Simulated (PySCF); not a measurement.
**C3BN3: core binding energies at several levels of theory**

Aim: compute the core binding energies of C3BN3 (`N#CB(C#N)C#N`) at several levels, and see how far they spread and what each costs.

Computed with PySCF 2.14.0, with density-fitted response routines of our own, on a single molecule in the gas phase. Atoms count from 0, in the outputs and in this text.

**1. Starting geometry**

7 atoms, charge 0, multiplicity 1; geometry from: GFN2-xTB. The atoms were then displaced at random by about 0.01 Å, so the start is not that level's minimum.

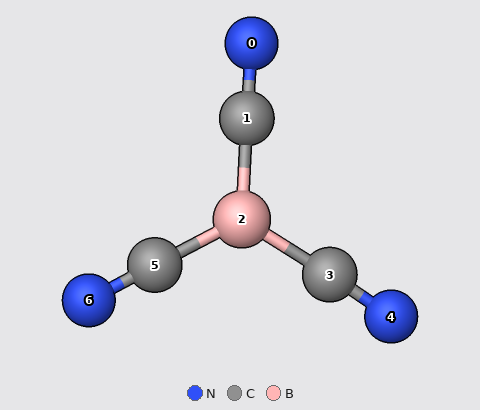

The starting geometry (nitrogen blue, carbon grey, boron pink), atoms numbered.

**2. Geometry optimisation at PBE0-D3(BJ)/def2-SVP**

What the job is given:

```
{"job": {"xc": "PBE0", "basis": "def2-SVP", "d3": "d3bj", "grid": 1, "shake": 0.01, "kind": "geom"}, "charge": 0, "multiplicity": 1}
N     -0.189990     2.629970    -0.068130
C     -0.125800     1.507620    -0.046460
B     -0.020360    -0.001910    -0.014070
C      1.403080    -0.648070     0.007980
N      2.403840    -1.147870     0.015660
C     -1.252810    -0.855630     0.016880
N     -2.184000    -1.513210     0.038200
```

Started as:

```sh
> OMP_NUM_THREADS=1 python probes_run.py task.json out
```

One launch serves the whole session: the jobs run in the order shown.

Output:

```text
step   0  E = -302.77396262  max force = 0.120536
step   1  E = -302.78344326  max force = 0.020600
step   2  E = -302.78357203  max force = 0.006108
step   3  E = -302.78380993  max force = 0.008029
step   4  E = -302.78390040  max force = 0.001497
step   5  E = -302.78392863  max force = 0.000908
step   6  E = -302.78395302  max force = 0.000366
step   7  E = -302.78395462  max force = 0.000238
optimisation converged
```

Run time: 23 s. Hardware: 1 thread of Arm Neoverse V1, shared host; peak memory 0.39 GiB.

Step by step:

```
step  energy from step 0 (eV)  largest force component (eV/Å)
   0                   0.0000                          6.1982
   1                  -0.2580                          1.0593
   2                  -0.2615                          0.3141
   3                  -0.2680                          0.4129
   4                  -0.2704                          0.0770
   5                  -0.2712                          0.0467
   6                  -0.2719                          0.0188
   7                  -0.2719                          0.0122
```

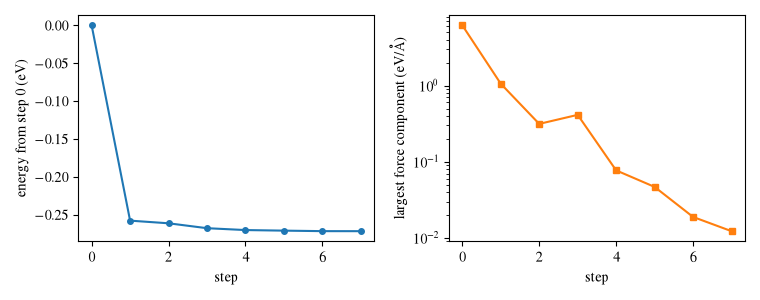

Energy and force, step by step.

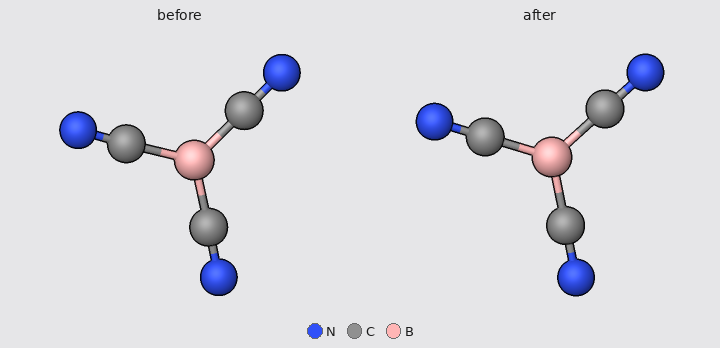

The geometry before (left) and after (right).

Distances of close pairs at the start and the end, largest changes first:

```
 bond  before (Å)  after (Å)  change (Å)
C3–N4       1.119      1.161      +0.042
N0–C1       1.124      1.161      +0.036
B2–C3       1.563      1.528      -0.035
B2–C5       1.500      1.529      +0.029
C5–N6       1.140      1.161      +0.021
C1–B2       1.514      1.529      +0.015
```

The next job starts from the end point, and lists it.

| at the end point | value |
| --- | --- |
| point group (found at 0.08 Å tolerance) | D3h |
| rotational constants (GHz, main isotopes) | 2.612, 2.598, 1.303 |
| dipole moment (D) | 0.02 |

**3. Core-electron binding energies: SCAN, X2C**

What the job is given:

```
{"job": {"kind": "xps"}, "charge": 0, "multiplicity": 1}
N     -0.102650     2.739459     0.079582
C     -0.043865     1.580116     0.073786
B      0.032553     0.053263     0.067116
C      1.389998    -0.642918    -0.025939
N      2.421417    -1.170967    -0.095988
C     -1.250464    -0.773127     0.156205
N     -2.226634    -1.397426     0.225390
```

With the program's defaults for keys left out, this is: delta-SCF UKS SCAN, pcX-2 on the ionised atom, pcseg-1 elsewhere, spin-free X2C.

Output:

```text
ground state, core basis on atom 0 (N), 129 functions
  cycle   1  E = -303.27081089  |g| = 4.95e-01
  cycle   2  E = -302.64140750  |g| = 1.67e+00
  cycle   3  E = -303.33327126  |g| = 1.19e-01
  cycle   4  E = -303.33636182  |g| = 4.61e-02
  cycle   5  E = -303.33666942  |g| = 2.92e-02
  cycle   6  E = -303.33684776  |g| = 8.79e-03
  cycle   7  E = -303.33686653  |g| = 1.58e-03
  cycle   8  E = -303.33686764  |g| = 2.69e-04
  E(ground) = -303.34691602 Eh
hole in N 1s of atom 0
  cycle   1  E = -287.67561045  |g| = 1.84e+00
  cycle   2  E = -283.00592846  |g| = 2.94e+00
  cycle   3  E = -286.84751016  |g| = 1.61e+00
  cycle   4  E = -288.04988807  |g| = 8.59e-01
  cycle   5  E = -288.24380820  |g| = 5.10e-01
  cycle   6  E = -288.37481675  |g| = 1.47e-01
  cycle   7  E = -288.38072128  |g| = 8.64e-02
  cycle   8  E = -288.38249421  |g| = 6.30e-02
  cycle   9  E = -288.38461656  |g| = 8.92e-03
  cycle  10  E = -288.38473565  |g| = 4.95e-03
  cycle  11  E = -288.38478144  |g| = 3.05e-03
  cycle  12  E = -288.38479223  |g| = 2.07e-03
  cycle  13  E = -288.38479544  |g| = 7.31e-04
  cycle  14  E = -288.38479599  |g| = 4.40e-04
  E(ion) = -288.39536906 Eh   <S^2> = 0.8365   hole on atom = 1.000   binding energy = 406.852 eV
ground state, core basis on atom 1 (C), 129 functions
  cycle   1  E = -303.32646927  |g| = 5.84e-02
  cycle   2  E = -303.32598039  |g| = 5.00e-02
  cycle   3  E = -303.32543737  |g| = 6.86e-02
  cycle   4  E = -303.32653002  |g| = 9.65e-03
  cycle   5  E = -303.32654823  |g| = 5.15e-03
  cycle   6  E = -303.32655599  |g| = 2.99e-04
  E(ground) = -303.34011411 Eh
hole in C 1s of atom 1
  cycle   1  E = -291.99770393  |g| = 1.50e+00
  cycle   2  E = -285.25498332  |g| = 3.05e+00
  cycle   3  E = -288.09929716  |g| = 2.13e+00
  cycle   4  E = -292.17033913  |g| = 9.21e-01
  cycle   5  E = -292.35788940  |g| = 6.42e-01
  cycle   6  E = -292.44131964  |g| = 3.92e-01
  cycle   7  E = -292.54155121  |g| = 7.48e-02
  cycle   8  E = -292.54400523  |g| = 3.21e-02
  cycle   9  E = -292.54445033  |g| = 2.09e-02
  cycle  10  E = -292.54466692  |g| = 1.10e-02
  cycle  11  E = -292.54478256  |g| = 4.49e-03
  cycle  12  E = -292.54486595  |g| = 2.90e-03
  cycle  13  E = -292.54488533  |g| = 1.99e-03
  cycle  14  E = -292.54489075  |g| = 4.94e-04
  E(ion) = -292.55658440 Eh   <S^2> = 0.8308   hole on atom = 1.000   binding energy = 293.435 eV
ground state, core basis on atom 2 (B), 129 functions
  cycle   1  E = -303.31612339  |g| = 6.14e-02
  cycle   2  E = -303.31104472  |g| = 1.52e-01
  cycle   3  E = -303.31633596  |g| = 3.59e-02
  cycle   4  E = -303.31658561  |g| = 1.30e-02
  cycle   5  E = -303.31661082  |g| = 8.48e-03
  cycle   6  E = -303.31662831  |g| = 3.19e-04
  E(ground) = -303.32968894 Eh
hole in B 1s of atom 2
  cycle   1  E = -295.55697231  |g| = 1.17e+00
  cycle   2  E = -293.02470114  |g| = 2.50e+00
  cycle   3  E = -295.46600638  |g| = 1.04e+00
  cycle   4  E = -295.87827374  |g| = 4.49e-01
  cycle   5  E = -295.93987591  |g| = 2.45e-01
  cycle   6  E = -295.95762491  |g| = 1.58e-01
  cycle   7  E = -295.97329728  |g| = 2.35e-02
  cycle   8  E = -295.97348384  |g| = 2.41e-02
  cycle   9  E = -295.97374461  |g| = 2.11e-02
  cycle  10  E = -295.97401574  |g| = 1.16e-02
  cycle  11  E = -295.97415198  |g| = 3.36e-03
  cycle  12  E = -295.97418025  |g| = 1.06e-03
  cycle  13  E = -295.97418372  |g| = 4.84e-04
  E(ion) = -295.98831717 Eh   <S^2> = 0.8605   hole on atom = 1.000   binding energy = 199.769 eV
```

Run time: 13 s. Hardware: 1 thread of Arm Neoverse V1, shared host; peak memory 0.41 GiB.

Binding energies by hole, beside the orbital energy of the ground state; the difference holds orbital relaxation and, for a density functional, its self-interaction error:

| hole | stands for | environment | ΔSCF (eV) | −ε (eV) | ⟨S²⟩ |
| --- | --- | --- | --- | --- | --- |
| N1s on N0 | N0, N4, N6 | nitrile nitrogen | 406.85 | 388.0 | 0.837 |
| C1s on C1 | C1, C3, C5 | nitrile carbon | 293.43 | 275.9 | 0.831 |
| B1s on B2 | B2 | boron bonded to 3 C | 199.77 (doubtful) | 184.2 | 0.860 |

Each hole run stands for the others of its class of like atoms.

Doubtful: the ion did not converge, its hole moved, or its ⟨S²⟩ is well above 0.75.

**4. Core-electron binding energies: B3LYP, X2C**

The job, as its differences from that of step 3:

```diff
@@ -1,2 +1,2 @@
-{"job": {"kind": "xps"}, "charge": 0, "multiplicity": 1}
+{"job": {"kind": "xps", "xc": "B3LYP"}, "charge": 0, "multiplicity": 1}
 N     -0.102650     2.739459     0.079582
```

With the program's defaults for keys left out, this is: delta-SCF UKS B3LYP, pcX-2 on the ionised atom, pcseg-1 elsewhere, spin-free X2C.

Output:

```text
ground state, core basis on atom 0 (N), 129 functions
  cycle   1  E = -303.41737674  |g| = 5.55e-01
  cycle   2  E = -302.80880804  |g| = 1.70e+00
  cycle   3  E = -303.50027883  |g| = 6.86e-02
  cycle   4  E = -303.50124355  |g| = 4.07e-02
  cycle   5  E = -303.50153091  |g| = 2.10e-02
  cycle   6  E = -303.50162672  |g| = 1.71e-03
  cycle   7  E = -303.50162851  |g| = 3.08e-04
  E(ground) = -303.50162862 Eh
hole in N 1s of atom 0
  cycle   1  E = -287.84955225  |g| = 1.85e+00
  cycle   2  E = -284.43646469  |g| = 2.86e+00
  cycle   3  E = -287.85645259  |g| = 1.14e+00
  cycle   4  E = -288.07467628  |g| = 1.04e+00
  cycle   5  E = -288.52027069  |g| = 2.20e-01
  cycle   6  E = -288.54093497  |g| = 1.14e-01
  cycle   7  E = -288.54599577  |g| = 2.24e-02
  cycle   8  E = -288.54626542  |g| = 6.49e-03
  cycle   9  E = -288.54629183  |g| = 6.10e-03
  cycle  10  E = -288.54631268  |g| = 3.34e-03
  cycle  11  E = -288.54632591  |g| = 1.94e-03
  cycle  12  E = -288.54633182  |g| = 4.86e-04
  E(ion) = -288.54633776 Eh   <S^2> = 0.7838   hole on atom = 1.000   binding energy = 406.954 eV
ground state, core basis on atom 1 (C), 129 functions
  cycle   1  E = -303.49344163  |g| = 5.50e-02
  cycle   2  E = -303.49152732  |g| = 1.00e-01
  cycle   3  E = -303.49355277  |g| = 2.80e-02
  cycle   4  E = -303.49367938  |g| = 1.50e-02
  cycle   5  E = -303.49372850  |g| = 1.89e-03
  cycle   6  E = -303.49372959  |g| = 1.22e-04
  E(ground) = -303.49376240 Eh
hole in C 1s of atom 1
  cycle   1  E = -292.16880465  |g| = 1.51e+00
  cycle   2  E = -287.52044944  |g| = 2.98e+00
  cycle   3  E = -291.84387589  |g| = 1.26e+00
  cycle   4  E = -292.50036011  |g| = 7.01e-01
  cycle   5  E = -292.68122927  |g| = 2.05e-01
  cycle   6  E = -292.69005780  |g| = 1.83e-01
  cycle   7  E = -292.70337032  |g| = 3.68e-02
  cycle   8  E = -292.70405266  |g| = 9.15e-03
  cycle   9  E = -292.70414806  |g| = 5.09e-03
  cycle  10  E = -292.70417849  |g| = 4.83e-03
  cycle  11  E = -292.70420363  |g| = 2.67e-03
  cycle  12  E = -292.70421989  |g| = 8.72e-04
  cycle  13  E = -292.70422059  |g| = 2.30e-04
  E(ion) = -292.70421641 Eh   <S^2> = 0.7843   hole on atom = 1.000   binding energy = 293.599 eV
ground state, core basis on atom 2 (B), 129 functions
  cycle   1  E = -303.48424476  |g| = 3.56e-02
  cycle   2  E = -303.48399799  |g| = 3.76e-02
  cycle   3  E = -303.48408634  |g| = 3.36e-02
  cycle   4  E = -303.48432704  |g| = 6.82e-03
  cycle   5  E = -303.48433400  |g| = 3.59e-03
  cycle   6  E = -303.48433676  |g| = 1.35e-04
  E(ground) = -303.48421234 Eh
hole in B 1s of atom 2
  cycle   1  E = -295.70910192  |g| = 1.18e+00
  cycle   2  E = -294.18255398  |g| = 2.06e+00
  cycle   3  E = -295.80915782  |g| = 8.41e-01
  cycle   4  E = -296.06216351  |g| = 3.92e-01
  cycle   5  E = -296.12476011  |g| = 9.75e-02
  cycle   6  E = -296.12938804  |g| = 1.47e-02
  cycle   7  E = -296.12952804  |g| = 3.52e-03
  cycle   8  E = -296.12955428  |g| = 2.45e-03
  cycle   9  E = -296.12956061  |g| = 2.09e-03
  cycle  10  E = -296.12956788  |g| = 7.16e-04
  cycle  11  E = -296.12956823  |g| = 2.89e-04
  E(ion) = -296.12944898 Eh   <S^2> = 0.7786   hole on atom = 1.000   binding energy = 200.133 eV
```

It took 15 s on 1 thread of Arm Neoverse V1, shared host; peak memory 0.46 GiB.

Binding energies by hole, beside the orbital energy of the ground state; the difference holds orbital relaxation and, for a density functional, its self-interaction error:

```csv
hole,stands for,environment,ΔSCF (eV),−ε (eV),⟨S²⟩
N1s on N0,"N0, N4, N6",nitrile nitrogen,406.95,391.8,0.784
C1s on C1,"C1, C3, C5",nitrile carbon,293.60,279.2,0.784
B1s on B2,B2,boron bonded to 3 C,200.13,187.9,0.779
```

Each hole run stands for the others of its class of like atoms.

**5. Core holes by ΔSCF: PBE0, X2C**

The job, as its differences from that of step 4:

```diff
@@ -1,2 +1,2 @@
-{"job": {"kind": "xps", "xc": "B3LYP"}, "charge": 0, "multiplicity": 1}
+{"job": {"kind": "xps", "xc": "PBE0"}, "charge": 0, "multiplicity": 1}
 N     -0.102650     2.739459     0.079582
```

Method: delta-SCF UKS PBE0, pcX-2 on the ionised atom, pcseg-1 elsewhere, spin-free X2C.

Output:

```text
ground state, core basis on atom 0 (N), 129 functions
  cycle   1  E = -303.04322769  |g| = 5.30e-01
  cycle   2  E = -302.56972955  |g| = 1.53e+00
  cycle   3  E = -303.12037541  |g| = 6.20e-02
  cycle   4  E = -303.12127127  |g| = 3.19e-02
  cycle   5  E = -303.12144921  |g| = 1.63e-02
  cycle   6  E = -303.12150521  |g| = 2.50e-03
  cycle   7  E = -303.12150695  |g| = 4.26e-04
  E(ground) = -303.12151719 Eh
hole in N 1s of atom 0
  cycle   1  E = -287.48551749  |g| = 1.85e+00
  cycle   2  E = -284.92871667  |g| = 2.58e+00
  cycle   3  E = -287.70887663  |g| = 9.24e-01
  cycle   4  E = -287.83922705  |g| = 8.80e-01
  cycle   5  E = -288.16179931  |g| = 2.12e-01
  cycle   6  E = -288.18196868  |g| = 7.09e-02
  cycle   7  E = -288.18386550  |g| = 2.05e-02
  cycle   8  E = -288.18414312  |g| = 5.96e-03
  cycle   9  E = -288.18420497  |g| = 4.15e-03
  cycle  10  E = -288.18423178  |g| = 3.47e-03
  cycle  11  E = -288.18424489  |g| = 2.76e-03
  cycle  12  E = -288.18425099  |g| = 4.26e-04
  E(ion) = -288.18426768 Eh   <S^2> = 0.7974   hole on atom = 1.000   binding energy = 406.463 eV
ground state, core basis on atom 1 (C), 129 functions
  cycle   1  E = -303.11310133  |g| = 7.02e-02
  cycle   2  E = -303.11113695  |g| = 1.03e-01
  cycle   3  E = -303.11307637  |g| = 4.09e-02
  cycle   4  E = -303.11339999  |g| = 1.51e-02
  cycle   5  E = -303.11345116  |g| = 7.02e-04
  cycle   6  E = -303.11345126  |g| = 1.23e-04
  E(ground) = -303.11349064 Eh
hole in C 1s of atom 1
  cycle   1  E = -291.80822268  |g| = 1.51e+00
  cycle   2  E = -290.08721138  |g| = 2.19e+00
  cycle   3  E = -291.98788551  |g| = 8.31e-01
  cycle   4  E = -292.16585844  |g| = 6.32e-01
  cycle   5  E = -292.33567269  |g| = 1.16e-01
  cycle   6  E = -292.34140185  |g| = 6.40e-02
  cycle   7  E = -292.34308980  |g| = 2.68e-02
  cycle   8  E = -292.34358131  |g| = 1.04e-02
  cycle   9  E = -292.34387138  |g| = 6.27e-03
  cycle  10  E = -292.34403963  |g| = 2.75e-03
  cycle  11  E = -292.34405194  |g| = 3.52e-03
  cycle  12  E = -292.34405844  |g| = 5.71e-04
  cycle  13  E = -292.34405934  |g| = 1.96e-04
  E(ion) = -292.34407074 Eh   <S^2> = 0.8029   hole on atom = 1.000   binding energy = 293.051 eV
ground state, core basis on atom 2 (B), 129 functions
  cycle   1  E = -303.10363716  |g| = 4.84e-02
  cycle   2  E = -303.10344261  |g| = 3.59e-02
  cycle   3  E = -303.10334570  |g| = 4.24e-02
  cycle   4  E = -303.10373570  |g| = 7.94e-03
  cycle   5  E = -303.10374781  |g| = 3.33e-03
  cycle   6  E = -303.10375025  |g| = 8.49e-05
  E(ground) = -303.10363182 Eh
hole in B 1s of atom 2
  cycle   1  E = -295.35137738  |g| = 1.18e+00
  cycle   2  E = -294.04521560  |g| = 1.93e+00
  cycle   3  E = -295.47857007  |g| = 7.99e-01
  cycle   4  E = -295.71707985  |g| = 3.49e-01
  cycle   5  E = -295.76704356  |g| = 8.19e-02
  cycle   6  E = -295.77031820  |g| = 1.38e-02
  cycle   7  E = -295.77047772  |g| = 4.34e-03
  cycle   8  E = -295.77054369  |g| = 2.36e-03
  cycle   9  E = -295.77055791  |g| = 3.51e-03
  cycle  10  E = -295.77057248  |g| = 6.15e-04
  cycle  11  E = -295.77057306  |g| = 3.10e-04
  E(ion) = -295.77045692 Eh   <S^2> = 0.8014   hole on atom = 1.000   binding energy = 199.546 eV
```

Run time: 15 s. Hardware: 1 thread of Arm Neoverse V1, shared host; peak memory 0.46 GiB.

The holes in one table. −ε is the ground-state orbital energy:

| hole | stands for | environment | ΔSCF (eV) | −ε (eV) | ⟨S²⟩ |
| --- | --- | --- | --- | --- | --- |
| N1s on N0 | N0, N4, N6 | nitrile nitrogen | 406.46 | 393.6 | 0.797 |
| C1s on C1 | C1, C3, C5 | nitrile carbon | 293.05 | 280.6 | 0.803 |
| B1s on B2 | B2 | boron bonded to 3 C | 199.55 | 188.9 | 0.801 |

Each hole run stands for the others of its class of like atoms.

**6. Core holes by ΔSCF: PBE, X2C**

The job, as its differences from that of step 5:

```diff
@@ -1,2 +1,2 @@
-{"job": {"kind": "xps", "xc": "PBE0"}, "charge": 0, "multiplicity": 1}
+{"job": {"kind": "xps", "xc": "PBE"}, "charge": 0, "multiplicity": 1}
 N     -0.102650     2.739459     0.079582
```

Level: delta-SCF UKS PBE, pcX-2 on the ionised atom, pcseg-1 elsewhere, spin-free X2C.

Output:

```text
ground state, core basis on atom 0 (N), 129 functions
  cycle   1  E = -303.07794227  |g| = 4.62e-01
  cycle   2  E = -302.40579344  |g| = 1.72e+00
  cycle   3  E = -303.13185732  |g| = 1.20e-01
  cycle   4  E = -303.13466141  |g| = 5.92e-02
  cycle   5  E = -303.13507684  |g| = 4.29e-02
  cycle   6  E = -303.13550003  |g| = 6.28e-03
  cycle   7  E = -303.13551184  |g| = 7.90e-04
  cycle   8  E = -303.13551153  |g| = 2.42e-04
  E(ground) = -303.13551655 Eh
hole in N 1s of atom 0
  cycle   1  E = -287.51834100  |g| = 1.86e+00
  cycle   2  E = -281.63297940  |g| = 3.17e+00
  cycle   3  E = -285.90851185  |g| = 2.03e+00
  cycle   4  E = -287.87656310  |g| = 8.76e-01
  cycle   5  E = -288.04874530  |g| = 5.44e-01
  cycle   6  E = -288.20433001  |g| = 1.69e-01
  cycle   7  E = -288.21099241  |g| = 1.31e-01
  cycle   8  E = -288.21491444  |g| = 8.36e-02
  cycle   9  E = -288.21866003  |g| = 1.37e-02
  cycle  10  E = -288.21874036  |g| = 6.09e-03
  cycle  11  E = -288.21876190  |g| = 1.08e-03
  cycle  12  E = -288.21876213  |g| = 5.03e-04
  cycle  13  E = -288.21876306  |g| = 4.53e-04
  E(ion) = -288.21877600 Eh   <S^2> = 0.7790   hole on atom = 1.000   binding energy = 405.905 eV
ground state, core basis on atom 1 (C), 129 functions
  cycle   1  E = -303.12691375  |g| = 8.79e-02
  cycle   2  E = -303.11910247  |g| = 1.93e-01
  cycle   3  E = -303.12641951  |g| = 6.75e-02
  cycle   4  E = -303.12715037  |g| = 3.77e-02
  cycle   5  E = -303.12746640  |g| = 5.80e-03
  cycle   6  E = -303.12747569  |g| = 5.14e-04
  cycle   7  E = -303.12747623  |g| = 1.19e-04
  E(ground) = -303.12752838 Eh
hole in C 1s of atom 1
  cycle   1  E = -291.83879801  |g| = 1.52e+00
  cycle   2  E = -284.21758533  |g| = 3.32e+00
  cycle   3  E = -287.64683826  |g| = 2.26e+00
  cycle   4  E = -291.92612628  |g| = 1.03e+00
  cycle   5  E = -292.15658988  |g| = 7.07e-01
  cycle   6  E = -291.52938536  |g| = 1.06e+00
  cycle   7  E = -292.33349190  |g| = 2.86e-01
  cycle   8  E = -292.37635434  |g| = 7.17e-02
  cycle   9  E = -292.37790778  |g| = 4.95e-02
  cycle  10  E = -292.37786124  |g| = 5.07e-02
  cycle  11  E = -292.37919906  |g| = 5.46e-03
  cycle  12  E = -292.37921332  |g| = 2.69e-03
  cycle  13  E = -292.37921884  |g| = 7.38e-04
  cycle  14  E = -292.37921897  |g| = 4.45e-04
  E(ion) = -292.37923458 Eh   <S^2> = 0.7774   hole on atom = 1.000   binding energy = 292.476 eV
ground state, core basis on atom 2 (B), 129 functions
  cycle   1  E = -303.11838332  |g| = 5.95e-02
  cycle   2  E = -303.11724879  |g| = 7.28e-02
  cycle   3  E = -303.11697998  |g| = 8.25e-02
  cycle   4  E = -303.11845910  |g| = 1.84e-02
  cycle   5  E = -303.11850979  |g| = 1.04e-02
  cycle   6  E = -303.11853585  |g| = 3.78e-04
  cycle   7  E = -303.11853684  |g| = 1.21e-04
  E(ground) = -303.11838103 Eh
hole in B 1s of atom 2
  cycle   1  E = -295.39029323  |g| = 1.19e+00
  cycle   2  E = -291.79595418  |g| = 2.91e+00
  cycle   3  E = -295.14804020  |g| = 1.19e+00
  cycle   4  E = -295.60538153  |g| = 6.39e-01
  cycle   5  E = -295.63786101  |g| = 5.59e-01
  cycle   6  E = -295.80151953  |g| = 1.44e-01
  cycle   7  E = -295.81182288  |g| = 7.24e-02
  cycle   8  E = -295.81547347  |g| = 2.16e-02
  cycle   9  E = -295.81562482  |g| = 1.48e-02
  cycle  10  E = -295.81569179  |g| = 1.01e-02
  cycle  11  E = -295.81575789  |g| = 6.97e-04
  cycle  12  E = -295.81575784  |g| = 2.77e-04
  E(ion) = -295.81560494 Eh   <S^2> = 0.7891   hole on atom = 1.000   binding energy = 198.719 eV
```

It took 7.8 s on 1 thread of Arm Neoverse V1, shared host; peak memory 0.46 GiB.

The holes in one table. −ε is the ground-state orbital energy:

| hole | stands for | environment | ΔSCF (eV) | −ε (eV) | ⟨S²⟩ |
| --- | --- | --- | --- | --- | --- |
| N1s on N0 | N0, N4, N6 | nitrile nitrogen | 405.91 | 382.5 | 0.779 |
| C1s on C1 | C1, C3, C5 | nitrile carbon | 292.48 | 271.3 | 0.777 |
| B1s on B2 | B2 | boron bonded to 3 C | 198.72 | 180.9 | 0.789 |

Each hole run stands for the others of its class of like atoms.

(Part 1 of 2 ends here.)
